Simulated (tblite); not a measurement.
**Saddle-point search of BSiN₂H₇**

BSiN₂H₇, computed with GFN2-xTB saddle search (eigenvector following) and harmonic vibrations, gas phase (tblite 0.8.0).

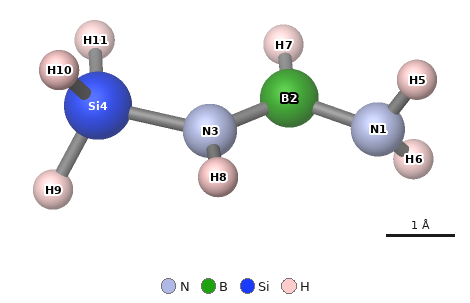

**Figure 1.** The input geometry (ball-and-stick view, seen at a tilt; atoms are numbered from 1 in the order of the input).

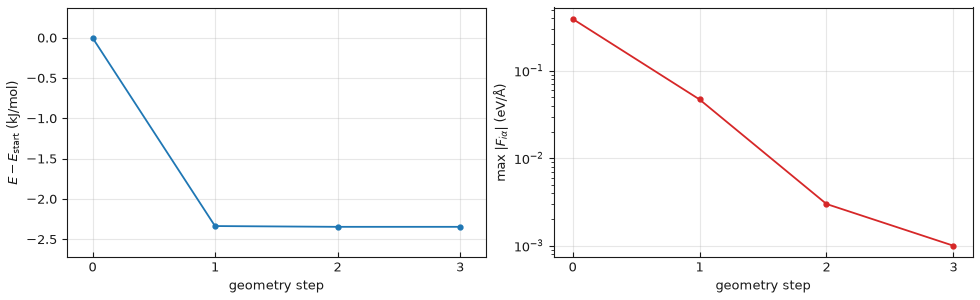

**Figure 2.** Progress of the saddle-point search, step by step (steps are counted from 0).

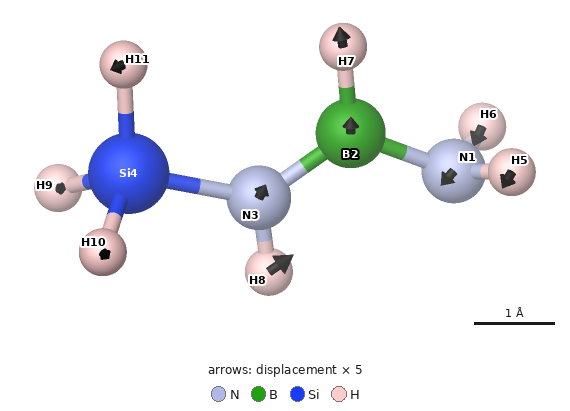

**Figure 3.** The starting structure with the displacements as black arrows, magnified 5 times (ball-and-stick view, seen at a tilt). The two geometries are laid on each other by the best rigid fit. The atom that moves furthest after the best rigid fit is H8 (0.077 Å). Largest moves by element: H 0.077 Å, N 0.050 Å, B 0.044 Å, Si 0.012 Å. Among the contacts that change: B2–H7 1.172 → 1.182 Å, B2–N3 1.406 → 1.396 Å, N1–B2 1.466 → 1.471 Å. Among the angles that change: N1–B2–N3 121.9° → 117.8°, N1–B2–H7 120.0° → 123.8°. The energy falls by 2.35 kJ/mol in 3 geometry steps. Largest force component: 0.39 eV/Å at the start, 0.001 eV/Å at the end. (Atoms are counted from 1 in the order of the input.)

The input and output of the run follow.

The input
```
{"job": {"xc": "GFN2-xTB", "basis": "xTB", "kind": "saddle"}, "charge": 0, "multiplicity": 1}
N      2.290524     0.269733    -0.040029
B      0.880896     0.610466     0.171317
N     -0.152779    -0.301357    -0.103298
Si    -1.879744    -0.158542     0.056707
H      2.842767     0.309028     0.807227
H      2.750585     0.869954    -0.712659
H      0.589696     1.669469     0.580239
H      0.142740    -1.204126    -0.454633
H     -2.467046    -0.401928    -1.266818
H     -2.326650    -1.192164     0.999034
H     -2.184974     1.180406     0.542848
```

The first line tells a small driver script what to run in tblite; the rest is the geometry in Å.

Command:
```bash
OMP_NUM_THREADS=1 python <driver script> task.json out
```

What the program printed
```
step      E/eV     max force
  0    -338.20485   0.4231
  1    -338.22906   0.0493
  2    -338.22916   0.0044
  3    -338.22916   0.0010
lowest wavenumbers (cm-1): -443.8 36.7 126.1 201.1 379.5 567.0
```

Trajectory as extended XYZ (Å, eV, eV/Å), 4 frames, from step=0 to step=3
```
11
Properties=species:S:1:pos:R:3:forces:R:3 step=0 energy=-338.20485
N     2.2905    0.2697   -0.0400    0.0590  -0.3920  -0.1480
B     0.8809    0.6105    0.1713   -0.1490  -0.0750  -0.0190
N    -0.1528   -0.3014   -0.1033    0.2980   0.1080   0.0220
Si   -1.8797   -0.1585    0.0567    0.0840  -0.0400  -0.0200
H     2.8428    0.3090    0.8072   -0.0540   0.0310  -0.0270
H     2.7506    0.8700   -0.7127   -0.0500   0.0040   0.0460
H     0.5897    1.6695    0.5802   -0.2480   0.2310   0.1000
H     0.1427   -1.2041   -0.4546    0.0920   0.0780   0.0230
H    -2.4670   -0.4019   -1.2668   -0.0040   0.0170   0.0080
H    -2.3267   -1.1922    0.9990   -0.0040   0.0180   0.0050
H    -2.1850    1.1804    0.5428   -0.0250   0.0200   0.0090
11
Properties=species:S:1:pos:R:3:forces:R:3 step=1 energy=-338.22906
N     2.2626    0.2273   -0.0528   -0.0120   0.0260   0.0080
B     0.8741    0.6538    0.1861    0.0470  -0.0120  -0.0090
N    -0.1415   -0.2632   -0.0890   -0.0190  -0.0370  -0.0120
Si   -1.8713   -0.1655    0.0538    0.0090   0.0080   0.0030
H     2.8257    0.2636    0.7880   -0.0030  -0.0050  -0.0020
H     2.7351    0.8169   -0.7271   -0.0040  -0.0070   0.0010
H     0.5766    1.7216    0.5942   -0.0090   0.0020   0.0020
H     0.1986   -1.1521   -0.4350   -0.0140   0.0320   0.0130
H    -2.4452   -0.4079   -1.2751    0.0010   0.0020   0.0020
H    -2.3059   -1.2071    0.9924    0.0010   0.0020  -0.0010
H    -2.2228    1.1636    0.5444    0.0040  -0.0120  -0.0050
11
Properties=species:S:1:pos:R:3:forces:R:3 step=2 energy=-338.22916
N     2.2631    0.2302   -0.0521    0.0030  -0.0030  -0.0010
B     0.8746    0.6519    0.1854   -0.0030   0.0010   0.0000
N    -0.1414   -0.2660   -0.0890    0.0010   0.0010   0.0010
Si   -1.8703   -0.1651    0.0539   -0.0010  -0.0010   0.0000
H     2.8264    0.2649    0.7883    0.0000   0.0010   0.0000
H     2.7351    0.8183   -0.7276    0.0000   0.0000   0.0010
H     0.5720    1.7188    0.5932    0.0000   0.0010   0.0000
H     0.1970   -1.1548   -0.4340    0.0020  -0.0010   0.0000
H    -2.4449   -0.4052   -1.2751    0.0000   0.0000   0.0000
H    -2.3067   -1.2059    0.9922    0.0000   0.0000   0.0000
H    -2.2189    1.1638    0.5448    0.0000   0.0010   0.0000
11
Properties=species:S:1:pos:R:3:forces:R:3 step=3 energy=-338.22916
N     2.2631    0.2298   -0.0521    0.0000   0.0010   0.0000
B     0.8745    0.6521    0.1850    0.0000   0.0000  -0.0010
N    -0.1413   -0.2662   -0.0884    0.0000   0.0000   0.0000
Si   -1.8704   -0.1652    0.0539    0.0000   0.0000   0.0000
H     2.8262    0.2659    0.7885    0.0000   0.0000   0.0000
H     2.7350    0.8176   -0.7279    0.0000   0.0000   0.0000
H     0.5722    1.7195    0.5917    0.0000   0.0000   0.0000
H     0.1974   -1.1553   -0.4325    0.0000   0.0010   0.0000
H    -2.4448   -0.4035   -1.2755    0.0000   0.0000   0.0000
H    -2.3071   -1.2070    0.9909    0.0000   0.0000   0.0000
H    -2.2188    1.1633    0.5463    0.0000   0.0000   0.0000
```

Summary

```tsv
quantity	value
outcome	converged
total energy	−338.2292 eV
point group	Cs
hardware	1 CPU thread, shared host
wall time	2 s
peak memory	0.19 GiB
```

Hardware used: one thread of Arm Neoverse N1. The machine was shared with other jobs.
